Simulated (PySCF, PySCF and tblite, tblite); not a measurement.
# C4H7FO2: conformers and averaged spectra, part 3 of 3

PySCF and tblite. Atoms count from 0. Earlier steps stand in the parts before.

## (13) Couplings, conformer 2: B3LYP/pcJ-1+pcSseg-1

What the job is given:

```
{"job": {"xc": "B3LYP", "basis": {"default": "pcSseg-1", "H": "pcJ-1", "F": "pcJ-1"}, "nuclei": ["H", "F", "P", "Si", "B"], "kind": "j"}, "charge": 0, "multiplicity": 1}
F      1.512474    -0.759059    -1.359698
C      1.154940    -0.257214    -0.130455
C      0.554709     1.126113    -0.303638
O     -0.719628     1.062797    -0.886020
C     -1.569353     0.226066    -0.172650
O     -1.112293    -1.085174    -0.121419
C      0.133725    -1.175578     0.515823
H      2.062531    -0.199833     0.497663
H      1.192123     1.732992    -0.961964
H      0.510510     1.619708     0.690585
H     -2.536224     0.217719    -0.692249
H     -1.700477     0.619192     0.864409
H      0.468409    -2.220241     0.446769
H      0.047877    -0.907958     1.590676
```

What it wrote:

```text
coarse grid: 11944 points
cycle   1  E = -406.6658431986  dE =  1.079e+00  |g| = 9.134e-01  |ddm| = 2.928e+00
cycle   2  E = -406.4483443073  dE =  2.175e-01  |g| = 1.459e+00  |ddm| = 1.855e+00
cycle   3  E = -406.8034275166  dE = -3.551e-01  |g| = 8.500e-02  |ddm| = 1.277e+00
cycle   4  E = -406.8046338347  dE = -1.206e-03  |g| = 3.194e-02  |ddm| = 7.416e-02
cycle   5  E = -406.8048454717  dE = -2.116e-04  |g| = 1.210e-02  |ddm| = 3.022e-02
cycle   6  E = -406.8048730186  dE = -2.755e-05  |g| = 2.444e-03  |ddm| = 8.664e-03
cycle   7  E = -406.8048738159  dE = -7.974e-07  |g| = 6.008e-04  |ddm| = 1.943e-03
final grid: 116456 points
cycle   8  E = -406.8827163088  dE = -7.445e-05  |g| = 7.785e-03  |ddm| = 2.228e-02
cycle   9  E = -406.8827030391  dE =  1.327e-05  |g| = 1.177e-02  |ddm| = 1.128e-02
cycle  10  E = -406.8827273143  dE = -2.428e-05  |g| = 8.627e-04  |ddm| = 6.900e-03
cycle  11  E = -406.8827274525  dE = -1.382e-07  |g| = 2.608e-04  |ddm| = 1.033e-03
cycle  12  E = -406.8827274661  dE = -1.362e-08  |g| = 3.089e-05  |ddm| = 2.243e-04
cycle  13  E = -406.8827274663  dE = -1.859e-10  |g| = 8.807e-06  |ddm| = 3.896e-05
converged SCF energy = -406.8827274663

Indirect spin-spin couplings (Hz)
  i      j    bonds     total        FC       PSO       DSO        SD
  0 F    7 H    2     53.525    48.708     9.023    -0.881    -3.325
  0 F    8 H    3     14.590    13.509     1.300     0.309    -0.529
  0 F    9 H    3     37.015    38.448     0.685    -1.882    -0.235
  0 F   10 H    5     -0.354    -0.288     1.136    -1.127    -0.074
  0 F   11 H    5      0.403     0.362     1.629    -1.472    -0.116
  0 F   12 H    3     14.477    13.390     1.309     0.302    -0.525
  0 F   13 H    3     36.966    38.398     0.682    -1.882    -0.233
  7 H    8 H    3      1.820     1.884     0.323    -0.386         -
  7 H    9 H    3      1.747     1.645    -0.389     0.491         -
  7 H   10 H    5      0.658     1.016     1.677    -2.035         -
  7 H   11 H    5     -0.186    -0.007     0.721    -0.900         -
  7 H   12 H    3      1.817     1.881     0.323    -0.386         -
  7 H   13 H    3      1.745     1.642    -0.390     0.492         -
  8 H    9 H    2    -14.263   -14.190     1.623    -1.696         -
  8 H   10 H    4      0.460     0.763     1.762    -2.066         -
  8 H   11 H    4     -0.871    -0.561     1.497    -1.806         -
  8 H   12 H    4      3.038     3.326     1.655    -1.943         -
  8 H   13 H    4     -0.253     0.012     1.383    -1.648         -
  9 H   10 H    4     -0.934    -0.606     1.498    -1.826         -
  9 H   11 H    4      0.345     0.094    -1.559     1.810         -
  9 H   12 H    4     -0.259     0.006     1.383    -1.648         -
  9 H   13 H    4      0.950     0.790    -1.081     1.242         -
 10 H   11 H    2     -8.100    -8.007     1.688    -1.781         -
 10 H   12 H    4      0.457     0.760     1.762    -2.066         -
 10 H   13 H    4     -0.931    -0.604     1.498    -1.826         -
 11 H   12 H    4     -0.868    -0.559     1.496    -1.805         -
 11 H   13 H    4      0.350     0.098    -1.561     1.812         -
 12 H   13 H    2    -14.296   -14.223     1.620    -1.693         -
```

Wall time 23 s (1 thread of Arm Neoverse V1, shared host); peak memory 0.87 GiB.

This run: HOMO -7.56 eV, LUMO 0.87 eV; dipole 3.09 D.

## (14) Couplings, conformer 3: B3LYP/pcJ-1+pcSseg-1

What the job is given:

```
{"job": {"xc": "B3LYP", "basis": {"default": "pcSseg-1", "H": "pcJ-1", "F": "pcJ-1"}, "nuclei": ["H", "F", "P", "Si", "B"], "kind": "j"}, "charge": 0, "multiplicity": 1}
F     -2.247420     0.001882     0.649370
C     -1.218565    -0.087098    -0.261566
C     -0.376907     1.184724    -0.266190
O      0.687243     1.068316     0.642755
C      1.605521     0.095968     0.249380
O      0.985705    -0.990689    -0.374227
C     -0.296937    -1.236294     0.143411
H     -1.668721    -0.249618    -1.256160
H     -0.998258     2.031658     0.057347
H     -0.009367     1.392220    -1.289771
H      2.136606    -0.211211     1.171004
H      2.333830     0.491580    -0.485909
H     -0.299716    -1.287580     1.248953
H     -0.633693    -2.204330    -0.250562
```

What it wrote:

```text
coarse grid: 11944 points
cycle   1  E = -406.6711754185  dE =  1.043e+00  |g| = 8.877e-01  |ddm| = 2.962e+00
cycle   2  E = -406.5051502346  dE =  1.660e-01  |g| = 1.344e+00  |ddm| = 1.504e+00
cycle   3  E = -406.7980145726  dE = -2.929e-01  |g| = 8.068e-02  |ddm| = 9.762e-01
cycle   4  E = -406.7990677396  dE = -1.053e-03  |g| = 3.285e-02  |ddm| = 7.032e-02
cycle   5  E = -406.7992740867  dE = -2.063e-04  |g| = 1.270e-02  |ddm| = 3.123e-02
cycle   6  E = -406.7992992749  dE = -2.519e-05  |g| = 4.097e-03  |ddm| = 9.684e-03
cycle   7  E = -406.7993021971  dE = -2.922e-06  |g| = 4.805e-04  |ddm| = 3.171e-03
final grid: 116456 points
cycle   8  E = -406.8781710171  dE = -7.574e-05  |g| = 7.669e-03  |ddm| = 2.492e-02
cycle   9  E = -406.8781588142  dE =  1.220e-05  |g| = 1.144e-02  |ddm| = 1.128e-02
cycle  10  E = -406.8781819671  dE = -2.315e-05  |g| = 7.996e-04  |ddm| = 6.632e-03
cycle  11  E = -406.8781820744  dE = -1.073e-07  |g| = 2.607e-04  |ddm| = 8.314e-04
cycle  12  E = -406.8781820875  dE = -1.316e-08  |g| = 2.863e-05  |ddm| = 2.012e-04
cycle  13  E = -406.8781820877  dE = -1.282e-10  |g| = 1.176e-05  |ddm| = 2.818e-05
converged SCF energy = -406.8781820877

Indirect spin-spin couplings (Hz)
  i      j    bonds     total        FC       PSO       DSO        SD
  0 F    7 H    2     62.704    58.470     8.673    -0.879    -3.561
  0 F    8 H    3     30.395    29.837     0.610     0.587    -0.640
  0 F    9 H    3     35.882    36.814     0.960    -1.675    -0.217
  0 F   10 H    5      1.065     1.162     0.989    -0.977    -0.110
  0 F   11 H    5     -0.400    -0.041     1.243    -1.509    -0.094
  0 F   12 H    3     18.780    18.744     0.039     0.783    -0.786
  0 F   13 H    3      0.699     0.119     1.454    -0.636    -0.237
  7 H    8 H    3      0.046     0.200     0.869    -1.023         -
  7 H    9 H    3      4.780     4.620    -0.752     0.912         -
  7 H   10 H    5     -0.307     0.019     1.576    -1.902         -
  7 H   12 H    3      8.740     9.105     2.060    -2.425         -
  7 H   13 H    3      9.167     9.085    -0.372     0.453         -
  8 H    9 H    2    -14.965   -14.903     1.610    -1.671         -
  8 H   10 H    4     -0.238     0.060     1.753    -2.050         -
  8 H   11 H    4     -0.762    -0.471     1.388    -1.680         -
  8 H   12 H    4     -0.348    -0.117     0.936    -1.168         -
  8 H   13 H    4     -0.273     0.031     1.715    -2.019         -
  9 H   10 H    4     -0.858    -0.487     1.742    -2.113         -
  9 H   11 H    4      1.097     0.980    -0.985     1.102         -
  9 H   12 H    4     -0.772    -0.439     1.600    -1.932         -
  9 H   13 H    4     -0.523    -0.278     1.099    -1.344         -
 10 H   11 H    2     -3.739    -3.624     1.762    -1.877         -
 10 H   12 H    4      1.404     1.294    -0.954     1.065         -
 10 H   13 H    4     -0.716    -0.433     1.333    -1.617         -
 11 H   12 H    4     -0.984    -0.616     1.728    -2.095         -
 12 H   13 H    2    -12.671   -12.622     1.556    -1.605         -
```

It took 23 s on 1 thread of Arm Neoverse V1, shared host; peak memory 0.87 GiB.

This run: HOMO -7.23 eV, LUMO 1.10 eV; dipole 1.28 D.

## (15) The ensemble: properties at PBE0/pcSseg-1

What the job is given:

```
{"job": {"study": "conf", "smiles": "FC1COCOC1", "search": {"seed": 2376, "n_embed": 90, "ff_keep": 14, "window": 4.0, "nmax": 7, "temps": [220, 260, 298.15, 340, 380], "t_ref": 298.15, "order": 0.002, "geom": true}, "level": {"nmr": {"xc": "PBE0", "basis": "pcSseg-1"}, "sp": {"xc": "PBE0", "basis": "def2-TZVP"}, "j": {"xc": "B3LYP", "basis": {"default": "pcSseg-1", "H": "pcJ-1", "F": "pcJ-1"}, "nuclei": ["H", "F", "P", "Si", "B"], "top": 4}}, "kind": "conf"}, "charge": 0, "multiplicity": 1}
F     -2.289056    -0.329726     0.533565
C     -1.149225    -0.200186    -0.219868
C     -0.533644     1.171010     0.014387
O      0.711569     1.245723    -0.630099
C      1.571033     0.237869    -0.204708
O      1.076691    -1.034909    -0.472359
C     -0.141991    -1.265098     0.186115
H     -1.407136    -0.317205    -1.286305
H     -0.429763     1.323823     1.109236
H     -1.172083     1.972136    -0.383915
H      1.760752     0.343902     0.888722
H      2.509419     0.349675    -0.762867
H     -0.017267    -1.225125     1.288681
H     -0.489977    -2.272363    -0.082751
```

What it wrote:

```text
conformer  sym    E(xTB)   E(DFT)   G(298.15 K)  weight  dipole/D
    1     Cs      0.000    0.000    0.000   0.5787    0.740
    2     Cs      3.129    0.322    0.192   0.4188    2.996
    3     C1      3.908    4.049    3.215   0.0026    1.254

mean shielding (ppm) by class
class atoms           220 K      260 K   298.15 K      340 K      380 K
  0 F  0            398.646    398.237    397.944    397.684    397.467
  1 C  1            102.215    102.118    102.044    101.973    101.907
  2 C  2,6           113.72    113.741    113.759    113.783    113.809
  3 O  3,5          267.303    267.679    267.963     268.24    268.497
  4 C  4             90.019     90.015     90.013     90.012     90.012
  5 H  7             27.213     27.223     27.229     27.233     27.235
  6 H  8,12          27.722     27.702     27.687     27.676     27.667
  7 H  9,13           27.37     27.385     27.395     27.403      27.41
  8 H  10            26.748     26.732     26.721     26.712     26.704
  9 H  11            26.555     26.563     26.568     26.572     26.574
```

The search (ETKDG and KDG, MMFF94s, GFN2-xTB) embedded 90 structures, kept 4 distinct ones after the force field and 4 after xTB; 3 were carried on (window 4.0 kcal/mol at the search's own energies). Energies: PBE0/def2-TZVP with D3(BJ).

Conformer by conformer (298 K):

```csv
no.,group,mirror pair,ΔE xTB,ΔE DFT,ΔG,weight (%),μ (D),"A, B, C (GHz)"
1,Cs,no,0.00,0.00,0.00,57.9,0.74,"4.84, 2.42, 1.75"
2,Cs,no,3.13,0.32,0.19,41.9,3.00,"4.06, 2.84, 2.12"
3,C1,yes,3.91,4.05,3.21,0.3,1.25,"4.78, 2.47, 1.90"
```

Energies in kcal/mol. ΔG holds xTB vibrations and rotation, symmetry numbers and mirror pairs.

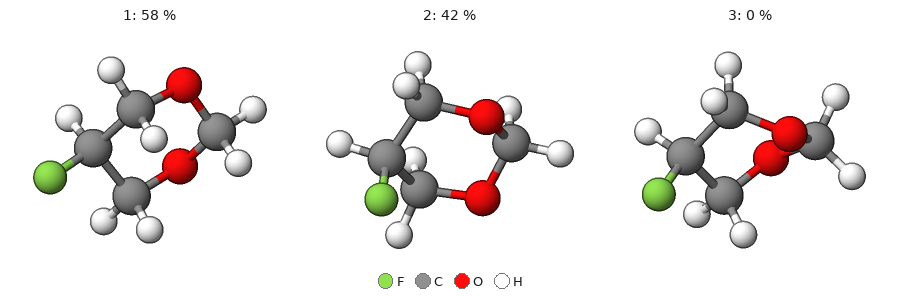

The conformers with their weights.

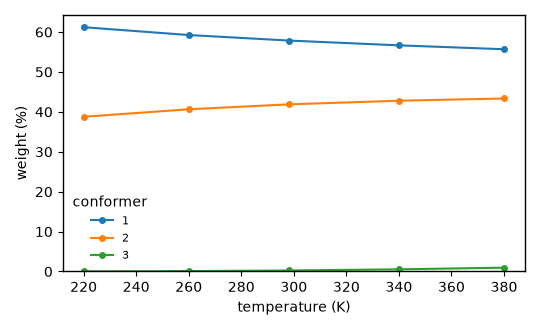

Weights against temperature.

How the weights hang on the way they are made:

```csv
scheme,1,2,3,mean μ (D)
DFT free energy,58,42,0,1.69
"DFT energy, symmetry counted",63,37,0,1.57
DFT energy alone,63,37,0,1.57
"xTB energy, symmetry counted",99,0,0,0.75
xTB free energy,99,1,1,0.76
lowest conformer only,100,0,0,0.74
equal weights,33,33,33,1.66
conformers found from three starts alone,0,99,1,2.98
```

Shifts against references run at the same level (¹⁷O H2O 334.6, ¹H TMS 31.27, ¹³C TMS 184.4, ¹⁹F CFCl3 177.2 ppm of shielding), by class of atoms, at 298 K:

```
  atoms                                    environment   no. 1   no. 2   no. 3  average
     C4                 sp3 carbon bearing two oxygens    94.3    94.5    94.1     94.4
     C1                             sp3 CH bonded to F    80.3    85.1    89.8     82.4
 C2, C6                            sp3 CH2 bonded to O    71.0    70.2    65.8     70.6
    H11  hydrogen on an sp3 carbon bearing two oxygens    4.87    4.47    4.83     4.70
    H10  hydrogen on an sp3 carbon bearing two oxygens    4.21    5.00    5.05     4.55
     H7              hydrogen on an sp3 CH bonded to F    4.26    3.72    4.54     4.04
H9, H13             hydrogen on an sp3 CH2 bonded to O    4.20    3.42    3.74     3.87
H8, H12             hydrogen on an sp3 CH2 bonded to O    3.13    4.20    3.75     3.58
     F0                      fluorine on an sp3 carbon  -229.4  -208.7  -205.0   -220.7
 O3, O5                                   ether oxygen    74.4    56.0    37.2     66.6
```

Couplings (Hz, B3LYP/pcJ-1+pcSseg-1; one pair named for each class), from conformers that hold 100 % of the weight:

```
   pair  bonds  no. 1  no. 2  no. 3  average
  F0–H7      2   56.9   53.5   62.7     55.5
  H8–H9      2  -12.1  -14.3  -13.8    -13.0
H10–H11      2   -7.8   -8.1   -3.7     -7.9
  F0–H9      3    0.0   37.0   18.3     15.5
  F0–H8      3    5.3   14.5   24.6      9.2
  H7–H8      3   10.4    1.8    4.4      6.8
  H7–H9      3    5.9    1.8    7.0      4.2
 H9–H13      4    2.2    0.9   -0.5      1.6
 H8–H12      4    0.0    3.0   -0.3      1.3
 H8–H11      4   -0.9   -0.9   -0.9     -0.9
 H9–H10      4   -0.8   -0.9   -0.8     -0.9
 H8–H13      4   -0.7   -0.3   -0.5     -0.5
```

Effective distances for nuclear Overhauser effects, ⟨r⁻⁶⟩^(−1/6) over all pairs of two classes (Å): H10···H11 1.81; H8···H9 2.01; H7···H9 2.44; H8···H10 2.62; H7···H8 2.78; H9···H11 2.78; H9···H10 3.60; H8···H11 3.61.

## (16) Summary of results

The summary covers parts 1 to 3.

| quantity | value |
| --- | --- |
| conformers | 3; the first in weight is no. 1 (Cs), 58 % at 298 K |
| root-mean-square dipole | 2.02 D |
| averaged ¹³C shifts (PBE0/pcSseg-1) | 94.4, 82.4, 70.6 ppm |
| averaged ¹H shifts (PBE0/pcSseg-1) | 4.70, 4.55, 4.04, 3.87, 3.58 ppm |
| averaged ¹⁹F shifts (PBE0/pcSseg-1) | -220.7 ppm |

**Reading.** At 298 K conformer 1 holds 58 % of the ensemble (61 % at 220 K, 56 % at 380 K). Among conformers over 5 %, H8, H12 differ by 1.08 ppm, while the average moves by 0.05 ppm from 220 to 380 K. Among vicinal couplings, F0–H9 differs most between the conformers listed (0.0 for no. 1, 37.0 for no. 2, 18.3 for no. 3; average 15.5 Hz).
